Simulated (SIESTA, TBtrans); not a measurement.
# Transport through 17 atomic layers of GaAs(001), As-terminated, between Pt(100) leads (relaxed at zero bias, lead layers held), part 3 of 3

Which level of theory is enough for the transmission of 17 atomic layers of GaAs(001), As-terminated, between Pt(100) leads (relaxed at zero bias, lead layers held)? The current runs along the third cell vector; the first and last atoms are layers of the leads.

SIESTA 5.4.2 and TBtrans 5.4.2; PBE, numerical atomic orbitals (DZP), PseudoDojo norm-conserving files converted to PSML; other levels are named step by step (the session's first sound run).

So far, conductance (G₀): step 5 (T(E) at 0 V, case PBE, DZP, periodic) 0.00978. Also open channels of the lead: step 5 4.12.

**7. Transmission at zero bias, case basis SZP**

This step: PBE, numerical atomic orbitals (SZP), PseudoDojo norm-conserving files converted to PSML; Hamiltonian of the periodic cell between leads' self-energies (TBtrans 5.4.2).

TBT.fdf

```
TS.Voltage 0 eV
TBT.HS DEV.TSHS
%block TBT.k
  14 0 0 0.0
  0 14 0 0.0
  0 0 1 0.0
%endblock TBT.k
%block TBT.Contour.line
  from -1.02 eV to 1.02 eV
  delta 0.04 eV
  method mid-rule
%endblock TBT.Contour.line
TBT.T.Bulk true
TBT.DOS.Gf true
TBT.T.Eig 0
TBT.Elecs.Eta 0.0001 eV
%include DEV.fdf
```

The run is started by

```
$ OMP_NUM_THREADS=1 mpirun -n 4 tbtrans TBT.fdf > szp.tbt0.out
```

The log of the run:

```text
[set-up: chosen lines alone; mixer, timer, moment and ruler lines and repeats of a warning are left out throughout]
                           *  WELCOME TO TBtrans  *
reinit: Reading from file TBT.fdf
reinit: System Label: DEV
tbt: Number of transport k-points = 100
tbt: Electronic temperature (reference)             =  300.0000 K
tbt: No applied bias
tbt:           >> Electrodes <<
tbt: >> Left
tbt:   Chemical shift                               =    0.000000 eV
tbt:   Electronic temperature                       =  300.000000 K
[...]
tbt:   Electronic temperature                       =  300.000000 K
tbt:   Electrode self-energy imaginary Eta          =  0.1000E-03 eV
ts:              >> TBtrans contour <<
 Left principal cell is perfect!
 Right principal cell is perfect!
Region (27): [A]-device
  [ 9 -- 35 ]
  [ 1 -- 8 ]
  [ 9 -- 14 ]
  [ 36 -- 43 ]
  [ 29 -- 35 ]
Region (5): [TRI] device region
tbt: [memory] sum of electrode and sparse: 11.285 MB
tbt: Estimated file size of DEV.TBT.nc: 11.274 MB
[...]
Currents (ensure entire Fermi function window):
Left -> Right, V [V] / I [A]:  0.00000     V /  0.00000     A
Left -> Right, V [V] / P [W]:  0.00000     V /  0.00000     W
```

It took 2.9 min on 4 MPI ranks of Arm Neoverse V1, shared host; peak memory 0.23 GiB.

Numbers from this step:

```
transmission at the Fermi level : 0.01088
open channels of the lead       : 4.175
conductance                     : 0.007650 G₀
conductance per area            : 3.76e12 S/m²
```

One spin. The transmission by energy, zero at the Fermi level:

| energy (eV) | transmission |
| --- | --- |
| -1.000 | 0.0657 |
| -0.920 | 0.0434 |
| -0.800 | 0.0181 |
| -0.720 | 0.0353 |
| -0.600 | 0.00790 |
| -0.520 | 0.00634 |
| -0.400 | 0.00538 |
| -0.320 | 0.00482 |
| -0.200 | 0.00525 |
| -0.120 | 0.00539 |
| 0.000 | 0.0109 |
| 0.120 | 0.00854 |
| 0.200 | 0.00955 |
| 0.320 | 0.0108 |
| 0.400 | 0.0122 |
| 0.480 | 0.0205 |
| 0.600 | 0.0450 |
| 0.720 | 0.0638 |
| 0.800 | 0.0759 |
| 0.880 | 0.0974 |
| 1.000 | 0.177 |

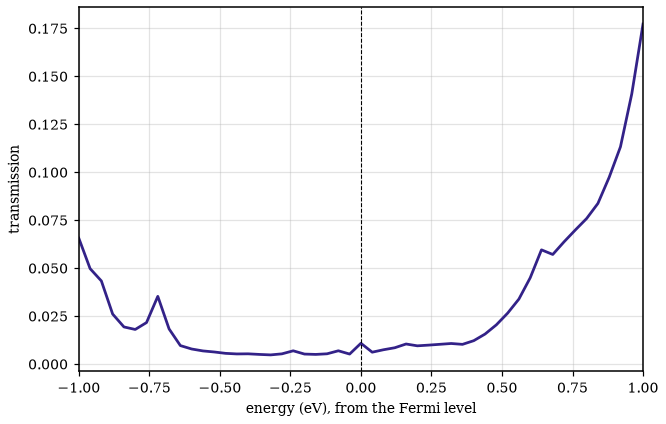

Transmission against energy.

The conductance is 0.00765 G0, 22 % under that of the case PBE, DZP, periodic. That is a thermal mean; T at the Fermi level itself gives 0.0109 G0, and T(E) is not smooth near it. Per area that is a resistance of 0.266 Ω µm².

**8. Levels compared**

This step: transmission of one junction over levels of basis, functional and code, with cost (SIESTA post-processed).

The levels are set side by side. They share one geometry, unless a row names other leads, so they differ by the settings that each row names.

Times from shared hosts. Ladder, by row:

| level | program | T at E_F, sum over listed spins | conductance (G0) | r.m.s. of T(E) from the first row | core-minutes, all zero-bias steps |
| --- | --- | --- | --- | --- | --- |
| PBE, DZP, periodic | TBtrans | 0.01581 | 0.009782 | 0 | 136.7 |
| basis SZP | TBtrans | 0.01088 | 0.00765 | 0.009513 | 52.06 |

1e-10 stands for smaller values and for energies where a level's lead has no channel. Transmission against energy, zero at the Fermi level:

| energy (eV) | PBE, DZP, periodic | basis SZP |
| --- | --- | --- |
| -1.000 | 0.0748 | 0.0657 |
| -0.800 | 0.0182 | 0.0181 |
| -0.720 | 0.0462 | 0.0353 |
| -0.600 | 0.00836 | 0.00790 |
| -0.400 | 0.00585 | 0.00538 |
| -0.200 | 0.00582 | 0.00525 |
| 0.000 | 0.0158 | 0.0109 |
| 0.200 | 0.0122 | 0.00955 |
| 0.400 | 0.0186 | 0.0122 |
| 0.600 | 0.0669 | 0.0450 |
| 0.800 | 0.0832 | 0.0759 |
| 1.000 | 0.207 | 0.177 |

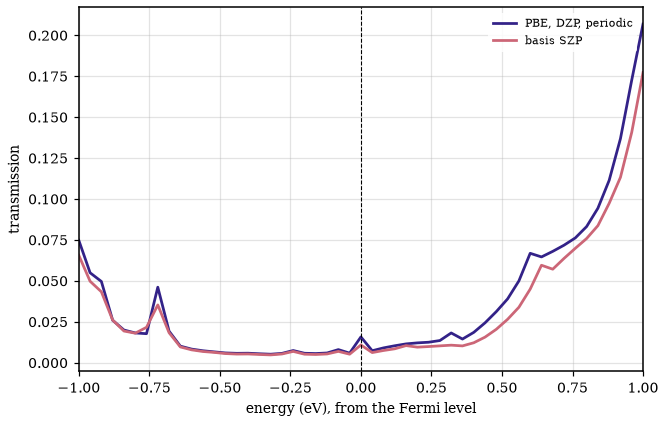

Transmission, plotted against energy.

**9. Summary of results**

```json
{
  "conductance, PBE, DZP, periodic": "0.00978 G₀",
  "conductance, basis SZP": "0.00765 G₀",
  "largest force component left on a free atom in the relaxation shown, at its settings": "0.0845 eV/Å"
}
```

**Reading.** The conductance is 0.00978 G0 by PBE, DZP, periodic and spans 0.00765 (basis SZP) to 0.00978 G0 (PBE, DZP, periodic) over the 2 levels of the ladder counted here; side tests aren't counted. So the choice matters moderately. In the case PBE, DZP, periodic the junction passes 0.24 % of what the lead's channels allow. Among rungs that give a conductance the cost spans 52 to 137 core-minutes on shared hosts, where costs within about 30 % count as alike and the number of cycles enters too; no other level comes within 10 % of the conductance by PBE, DZP, periodic. In the case PBE, DZP, periodic T(E) doesn't run one way near the Fermi level; it lies from 0.0059 to 0.016 within 0.08 eV. The transverse mesh and the energy step were not refined, so the conductance is not shown to be converged. The barrier is strained to the lead's lattice, with one termination and registry; semilocal functionals give it too small a gap. Spin-orbit coupling is left out. Of the session's 8 records, 1 is not shown: repeated electrode runs and relaxations, cycles of the same form as earlier ones, some side tests of settings, or summaries that rest on unsound runs.

[Logs are printed without paths, hosts, clocks, repeated set-up lines and the standing remarks that a program may print on its own settings, such as how far it seeks lower states.]

[Hosts, paths, dates, database ids (printed as entryN), source tags and the programs' standing remarks are cut or masked in the printed files.]

[The hand estimate by Mott's formula is printed only where it lies within 25 % of the full integral.]
